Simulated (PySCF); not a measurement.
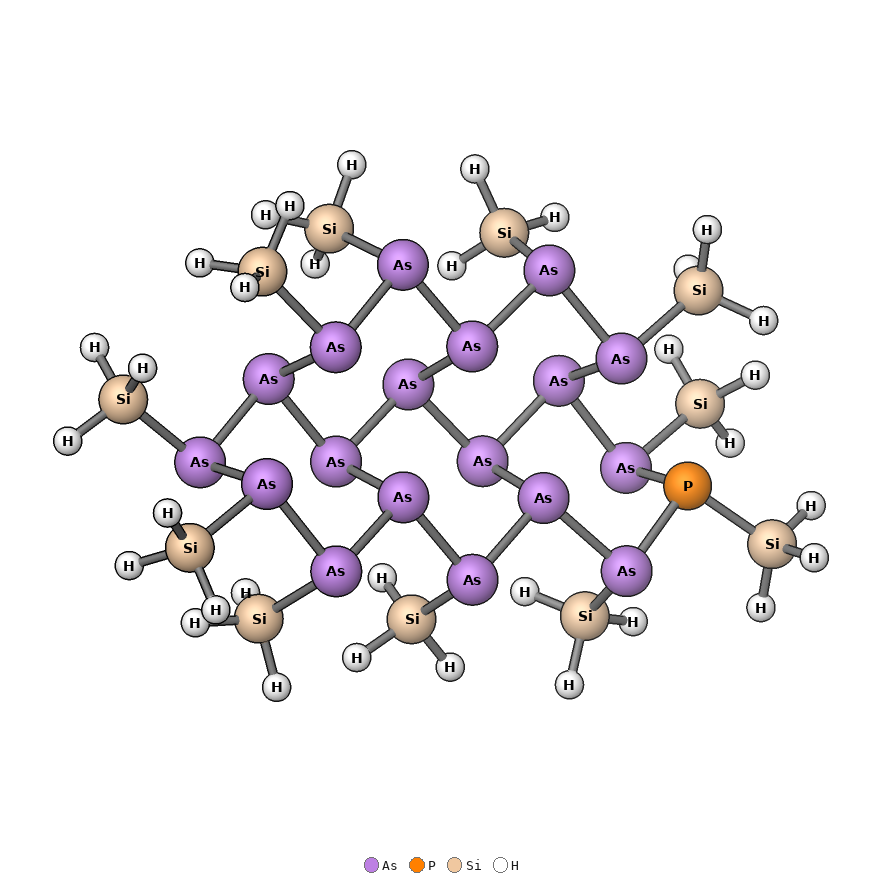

The computed structure is the end point of a GFN1-xTB optimisation. No frequency run is at hand to confirm it as a minimum. Properties computed with PBE/def2-SVP, gas phase (PySCF 2.14.0). Excitations: vertical, linear response.

### Give the LUMO energy (Kohn–Sham orbital) at this level.

−2.94 eV.

### Estimate the lowest vertical singlet excitation.

2.45 eV.

### What is the dipole moment?

0.91 D.

### Estimate the HOMO energy (Kohn–Sham orbital).

−5.30 eV.

The geometry is semi-empirical. Around As, P, Si such bond lengths and angles can be off by a tenth of an ångström or more and by several degrees, and values that hang on the shape move with them.

The TDDFT PBE/def2-SVP run behind this (63 atoms in its input) took 1.8 min on 8 threads of Arm Neoverse V2, with a peak memory of 4.8 GiB. The host was shared with other jobs, which can slow a run.
